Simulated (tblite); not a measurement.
**C$_{2}$H$_{2}$F$_{3}$: frequency calculation**

C$_{2}$H$_{2}$F$_{3}$, multiplicity 2, SMILES [CH2]C(F)(F)F, computed with GFN2-xTB harmonic vibrations, gas phase (tblite 0.8.0).

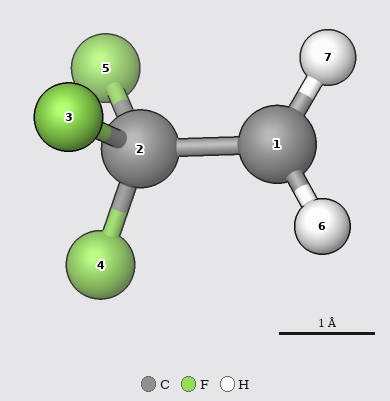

The input geometry (ball-and-stick view, seen at a tilt; atoms are numbered from 1 in the order of the input).

The input:
```
{"job": {"kind": "ir", "xc": "GFN2-xTB", "basis": "xTB"}, "charge": 0, "multiplicity": 2}
C      0.968386    -0.041542    -0.374332
C      0.769786     0.902426     0.734422
F      1.785965     1.800414     0.842022
F      0.700563     0.295871     1.930247
F     -0.345619     1.635725     0.599976
H      1.542400    -0.929786    -0.204350
H      0.582391     0.205451    -1.342499
```

The first line tells a small driver script what to run in tblite; the rest is the geometry in Å.

Run on 1 CPU thread, shared host.

Command:
```bash
OMP_NUM_THREADS=1 python <driver script> task.json out
```

What the program printed:
```
mode    cm-1     km/mol
  1      45.0      0.77
  2     310.0      8.99
  3     341.5      1.31
  4     451.8      0.41
  5     470.5      8.52
  6     550.6     48.61
  7     568.7     41.90
  8     832.4     34.88
  9     873.3     39.71
 10     949.3    325.36
 11    1102.6    271.01
 12    1191.8    151.45
 13    1321.3     44.92
 14    3150.9      2.21
 15    3215.7      0.99
ZPE 91.965  H(298)-E 109.040  G(298)-E 15.368 kJ/mol  S 314.18 J/(mol K)
```

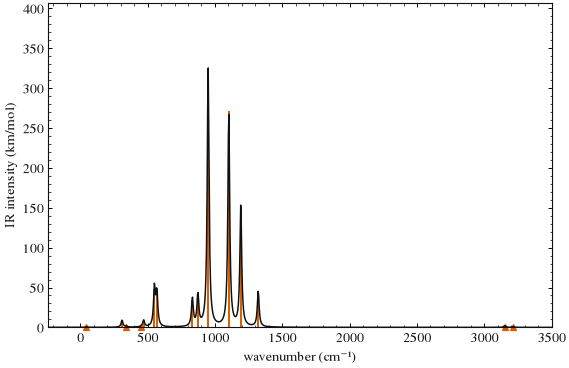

Harmonic infrared spectrum, unscaled: sticks (degenerate modes added up, dark ones marked on the axis) with a Lorentzian envelope of 16 cm⁻¹ full width, scaled to the tallest stick. 15 modes from 45 to 3216 cm⁻¹, none imaginary. The strongest line is at 949 cm⁻¹ (325 km/mol). All modes, in cm⁻¹ (km/mol): 45 (0.8), 310 (9.0), 342 (1.3), 452 (0.4), 470 (8.5), 551 (49), 569 (42), 832 (35), 873 (40), 949 (325), 1103 (271), 1192 (151), 1321 (45), 3151 (2.2), 3216 (1.0).

Summary:

- outcome: converged
- total energy: −528.2774 eV
- zero-point energy: 21.9800 kcal/mol
- peak memory: 0.32 GiB

The GFN2-xTB harmonic vibrations run behind this (7 atoms in its input) took 0.09 s of wall time on one thread of Arm Neoverse V2. The machine was shared with other jobs, which can slow a run.
